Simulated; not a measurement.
# CH3OSi (charge -1): molecular dynamics

Purpose: to follow the molecule's vibrations and see whether its bonds hold. The start is relaxed first. Runs: 150 steps of 0.5 fs at constant energy, with velocities drawn for 300 K; 40 steps of 2.5 fs at constant energy, with velocities drawn for 1000 K. SMILES of the start: C1O[SiH-]1.

Method: RKS B3LYP/def2-SVP.

**1. The starting structure**

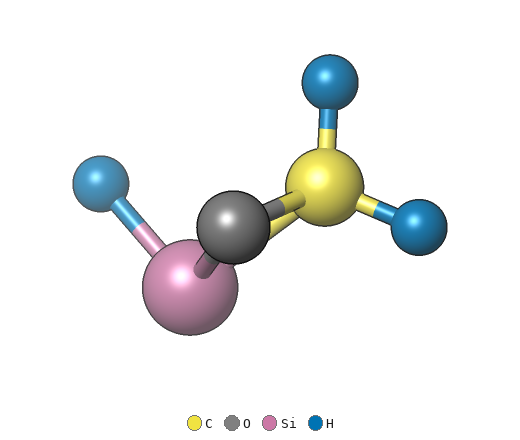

The starting structure, seen from a free direction (carbon yellow, oxygen grey, silicon pink, hydrogen blue).

As a file:

```xyz
6

C     0.0461   -0.1620   -0.6109
O    -0.9573   -0.5593    0.3229
Si   -0.3513    1.0048    0.7852
H    -0.3782   -0.0300   -1.6194
H     0.8799   -0.8813   -0.6387
H     0.7609    0.6279    1.7608
```

**2. Relaxing the start**

Input file input.yaml:

```yaml
crystal:
  periodic: [false, false, false]
  atoms:
    - { symbol: C, position_ang: [0.0461, -0.16205, -0.61093] }
    - { symbol: O, position_ang: [-0.95729, -0.55926, 0.32294] }
    - { symbol: Si, position_ang: [-0.35129, 1.00475, 0.78517] }
    - { symbol: H, position_ang: [-0.37825, -0.02999, -1.61936] }
    - { symbol: H, position_ang: [0.87989, -0.88133, -0.63865] }
    - { symbol: H, position_ang: [0.76085, 0.62786, 1.76084] }
total_charge: -1
basis:
  gaussian: { orbitals: def2-SVP }
hamiltonian:
  xc: b3lyp
relax:
  f_tol: 0.02
  max_steps: 40
scf:
  lower_state_search: "off"
```

Started as:

```bash
$ dft run input.yaml --threads 1 --pin off --max-ram 2048MiB --backend cpu --events-out ev --progress --plain --runs-dir out
```

What it wrote (excerpt; [...] marks lines left out):

```text
Warning: RAYON_NUM_THREADS=1 ignored (pool sized by the plan → 1); use --threads N
[...]
Functional definition: B3LYP
[...]
641 factors; integrals over basis functions are off by at most 3.1e-4 eV
[...]
mean field -11005.29120966 eV, -404.4369923007 hartree, gradient 9.7e-6 eV, S^2 0.000000; 0 other end points of the search recorded, 0 dependent functions left out
[...]
reference -11005.29141060 eV, -404.4369996850 hartree; 16, 16 occupied and 45, 45 virtual orbitals, 641 factors
relax step   1: F+E_penalty+E_count = -11005.29120966 eV  Δ(F+E_penalty+E_count) = +0.000e0 eV  max|allowed force component| = 1.802e0 eV/Å  Δτ_max = 0.0000 Å  (12 SCF iters, accepted)
[...]
relax step   7: F+E_penalty+E_count = -11005.40104853 eV  Δ(F+E_penalty+E_count) = +5.636e-5 eV  max|allowed force component| = 2.772e-2 eV/Å  Δτ_max = 0.0068 Å  (13 SCF iters, rejected (line search))
[...]
relax step   8: F+E_penalty+E_count = -11005.40112034 eV  Δ(F+E_penalty+E_count) = -1.545e-5 eV  max|allowed force component| = 1.875e-2 eV/Å  Δτ_max = 0.0028 Å  (13 SCF iters, accepted)
Total energy: -11005.40132494 eV, -404.4410389625 hartree
Atom 0 at     0.002749    -0.195241    -0.609345 Å, force     0.006607    -0.002046    -0.006790 eV/Å
Atom 1 at    -0.998278    -0.577382     0.312330 Å, force    -0.002668    -0.001766     0.001907 eV/Å
Atom 2 at    -0.370733     1.049625     0.802317 Å, force     0.001420     0.000732     0.001077 eV/Å
Atom 3 at    -0.356872    -0.038037    -1.650608 Å, force     0.013763    -0.009797     0.013325 eV/Å
Atom 4 at     0.909712    -0.838877    -0.604639 Å, force    -0.018754     0.013214    -0.009547 eV/Å
Atom 5 at     0.813432     0.599892     1.749955 Å, force    -0.000367    -0.000337     0.000028 eV/Å
Dipole moment:     0.071191    -0.213051    -0.317052 e Å
Checks for a lower state left out: stability, starts, cluster_reference, orbital_swaps, neighbouring_geometries, increment
```

Wall time 9.4 s (1 thread of Arm Neoverse V2, shared host); peak memory 0.12 GiB.

The steps of the relaxation:

```
step  energy from step 1 (eV)  largest force component (eV/Å)
   1                   0.0000                          1.8016
   2                  -0.0776                          1.0199
   3                  -0.1057                          0.2270
   4                  -0.1089                          0.1491
  5x                  -0.1063                          0.2730
   6                  -0.1099                          0.0214
  7x                  -0.1098                          0.0277
   8                  -0.1099                          0.0188
```

Step 1 is the start. 2 steps were tried and not accepted (5, 7; marked x where the table lists them).

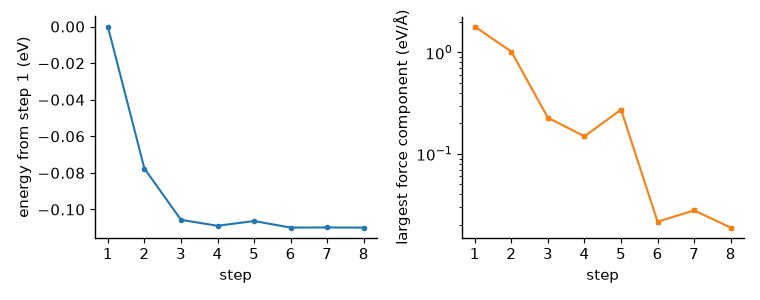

Energy and largest force along the relaxation.

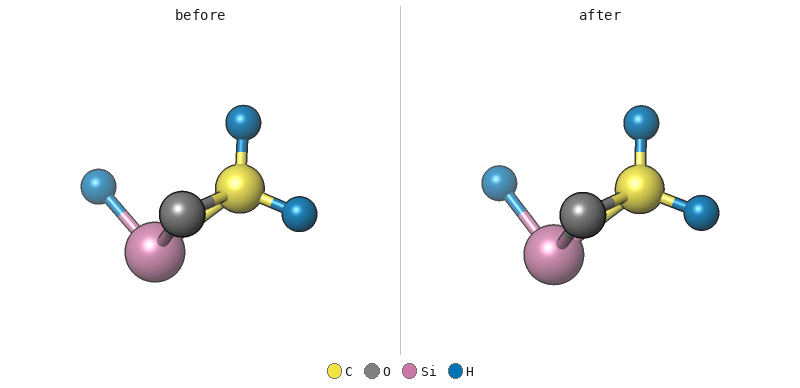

Before and after, at one scale.

After: Bond lengths: C1–O2 1.413 Å, C1–Si3 1.919 Å, O2–Si3 1.811 Å, C1–H4 1.113 Å, C1–H5 1.112 Å, Si3–H6 1.582 Å. Angles: C1–O2–Si3 71.8°, O2–C1–Si3 63.8°, O2–C1–H4 114.8°, O2–C1–H5 114.7°, Si3–C1–H4 122.3°, Si3–C1–H5 122.1°, H4–C1–H5 110.4°, C1–Si3–O2 44.4°, C1–Si3–H6 96.3°, O2–Si3–H6 99.6°.

**3. Run 1**

150 steps of 0.5 fs at constant energy, with velocities drawn for 300 K, from the relaxed start.

Input file input.yaml:

```yaml
crystal:
  periodic: [false, false, false]
  atoms:
    - { symbol: C, position_ang: [0.002749, -0.195241, -0.609345] }
    - { symbol: O, position_ang: [-0.998278, -0.577382, 0.31233] }
    - { symbol: Si, position_ang: [-0.370733, 1.049625, 0.802317] }
    - { symbol: H, position_ang: [-0.356872, -0.038037, -1.650608] }
    - { symbol: H, position_ang: [0.909712, -0.838877, -0.604639] }
    - { symbol: H, position_ang: [0.813432, 0.599892, 1.749955] }
total_charge: -1
basis:
  gaussian: { orbitals: def2-SVP }
hamiltonian:
  xc: b3lyp
md:
  timestep: 0.5
  n_steps: 150
  ensemble: nve
  temperature: 300.0
  initial_velocities: maxwell_boltzmann
  seed: 966823
scf:
  lower_state_search: "off"
```

Started as:

```bash
$ dft run input.yaml --threads 1 --pin off --max-ram 2048MiB --backend cpu --events-out ev --progress --plain --runs-dir out
```

What it wrote (excerpt; [...] marks lines left out):

```text
Warning: RAYON_NUM_THREADS=1 ignored (pool sized by the plan → 1); use --threads N
[...]
[... 1 set-up line as earlier in the session ...]
[...]
641 factors; integrals over basis functions are off by at most 3.4e-4 eV
[...]
mean field -11005.40112219 eV, -404.4410315117 hartree, gradient 2.4e-6 eV, S^2 0.000000; 0 other end points of the search recorded, 0 dependent functions left out
[...]
reference -11005.40132686 eV, -404.4410390333 hartree; 16, 16 occupied and 45, 45 virtual orbitals, 641 factors
md step     0: t =     0.00 fs  T =   300.0 K  F+E_penalty+E_count = -11005.40112219 eV  E_kin = 0.155112 eV  conserved = -11005.24601019 eV  (13 SCF iters)
[...]
md step    19: t =     9.50 fs  T =   143.8 K  F+E_penalty+E_count = -11005.31981803 eV  E_kin = 0.074364 eV  conserved = -11005.24545411 eV  (16 SCF iters)
[...]
md step    38: t =    19.00 fs  T =   187.4 K  F+E_penalty+E_count = -11005.34232240 eV  E_kin = 0.096918 eV  conserved = -11005.24540393 eV  (16 SCF iters)
[...]
md step    57: t =    28.50 fs  T =   243.3 K  F+E_penalty+E_count = -11005.37166461 eV  E_kin = 0.125816 eV  conserved = -11005.24584845 eV  (18 SCF iters)
[...]
md step    74: t =    37.00 fs  T =   120.2 K  F+E_penalty+E_count = -11005.30736706 eV  E_kin = 0.062172 eV  conserved = -11005.24519463 eV  (18 SCF iters)
md step    75: t =    37.50 fs  T =   143.2 K  F+E_penalty+E_count = -11005.31939816 eV  E_kin = 0.074045 eV  conserved = -11005.24535319 eV  (18 SCF iters)
```

**4. More of the same log: dynamics from the start**

Output, continued (excerpt; [...] marks lines left out):

```text
md step    76: t =    38.00 fs  T =   169.1 K  F+E_penalty+E_count = -11005.33301396 eV  E_kin = 0.087451 eV  conserved = -11005.24556257 eV  (18 SCF iters)
[...]
md step    94: t =    47.00 fs  T =   198.7 K  F+E_penalty+E_count = -11005.34839763 eV  E_kin = 0.102752 eV  conserved = -11005.24564557 eV  (18 SCF iters)
[...]
md step   112: t =    56.00 fs  T =   191.2 K  F+E_penalty+E_count = -11005.34442726 eV  E_kin = 0.098844 eV  conserved = -11005.24558333 eV  (18 SCF iters)
[...]
md step   130: t =    65.00 fs  T =   101.2 K  F+E_penalty+E_count = -11005.29761133 eV  E_kin = 0.052320 eV  conserved = -11005.24529166 eV  (18 SCF iters)
[...]
md step   148: t =    74.00 fs  T =   150.9 K  F+E_penalty+E_count = -11005.32356407 eV  E_kin = 0.078040 eV  conserved = -11005.24552397 eV  (18 SCF iters)
[...]
md step   149: t =    74.50 fs  T =   161.0 K  F+E_penalty+E_count = -11005.32870470 eV  E_kin = 0.083233 eV  conserved = -11005.24547125 eV  (18 SCF iters)
[...]
md step   150: t =    75.00 fs  T =   169.8 K  F+E_penalty+E_count = -11005.33322075 eV  E_kin = 0.087804 eV  conserved = -11005.24541670 eV  (18 SCF iters)
Total energy: -11005.33342596 eV, -404.4385437212 hartree
Atom 0 at     0.014935    -0.189805    -0.605702 Å, force    -0.762760     0.122882    -0.761176 eV/Å
Atom 1 at    -0.993893    -0.568364     0.320934 Å, force    -0.194137    -0.022107    -0.147738 eV/Å
Atom 2 at    -0.377550     1.044142     0.795307 Å, force     0.768091    -0.110687     0.678242 eV/Å
Atom 3 at    -0.373413     0.008848    -1.662181 Å, force     0.316363    -0.230024     0.703171 eV/Å
Atom 4 at     0.850739    -0.900911    -0.628158 Å, force     0.430593    -0.049739    -0.059737 eV/Å
Atom 5 at     0.864081     0.559898     1.800395 Å, force    -0.558150     0.289674    -0.412763 eV/Å
Dipole moment:     0.010769    -0.198827    -0.355472 e Å
Checks for a lower state left out: stability, starts, cluster_reference, orbital_swaps, neighbouring_geometries, increment
```

Wall time 2.3 min (1 thread of Arm Neoverse V2, shared host); peak memory 0.095 GiB.

**5. The trajectory**

The trajectory, every 8 steps (energies from step 0):

```
time (fs)  T (K)  potential energy change (meV/atom)  total energy change (meV/atom)
      0.0    300                                 0.0                            0.00
      4.0    113                                16.2                            0.12
      8.0    131                                14.6                            0.11
     12.0    118                                15.8                            0.07
     16.0    144                                13.5                            0.07
     20.0    189                                 9.7                            0.10
     24.0    106                                16.9                            0.13
     28.0    248                                 4.5                            0.01
     32.0    108                                16.7                            0.13
     36.0     99                                17.5                            0.14
     40.0    197                                 8.9                            0.03
     44.0    110                                16.5                            0.13
     48.0    176                                10.8                            0.11
     52.0    104                                17.0                            0.11
     56.0    191                                 9.4                            0.07
     60.0    188                                 9.7                            0.10
     64.0     88                                18.4                            0.13
     68.0    175                                10.8                            0.04
     72.0     88                                18.4                            0.12
     75.0    170                                11.3                            0.10
```

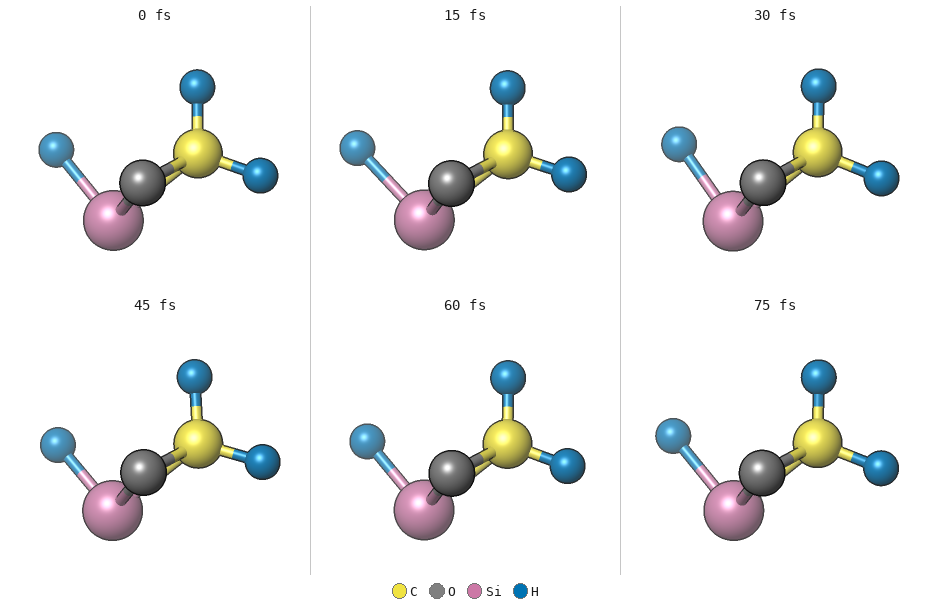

Six frames of the run, seen from a free direction. Sticks join atoms within a bonding distance in each frame.

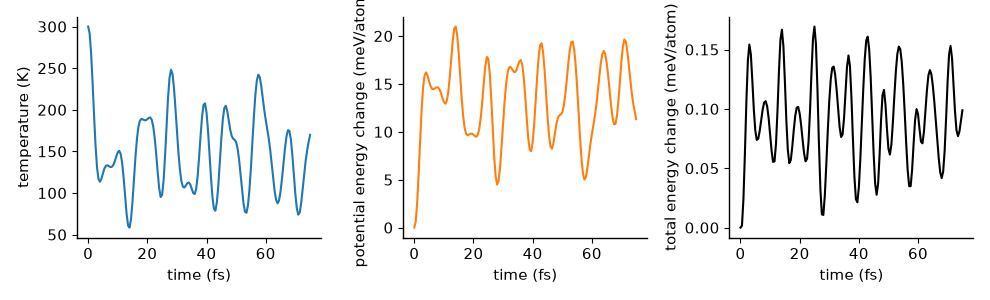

Time series of the run, each on its own scale.

[end of part 1 of 2]
